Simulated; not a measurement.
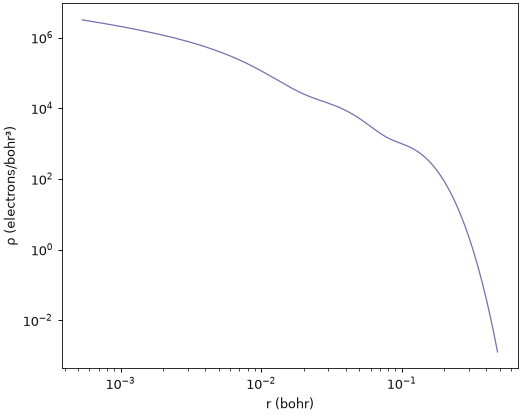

The Pu⁶⁹⁺ ion in the configuration [Ar] 3d7 (3d3/2: 4, 3d5/2: 3). Theory: Dirac Kohn-Sham, PBE, spin-unpolarised, spherical densities, point nucleus (computed with the in-house radial solver).

```
Z 94
configuration [Ar] 3d7
relativity Dirac
functional pbe,pbe
spin unpolarised
j_filling energy
nucleus point
c 137.035999084
```

The plot shows the electron density ρ(r) on a logarithmic scale.

**What does the plot show?**

The density falls from 3.2×10⁶ electrons/bohr³ at the inner end (r = 0.00053 bohr) to 0.001 at r = 0.485 bohr, a common measure of the size of an atom or ion. The steps in the slope mark the shells; the radial density has its minima at 0.018 and 0.081 bohr.

Run time: the run behind this needed 0.05 s of wall time on one thread (processor not recorded).
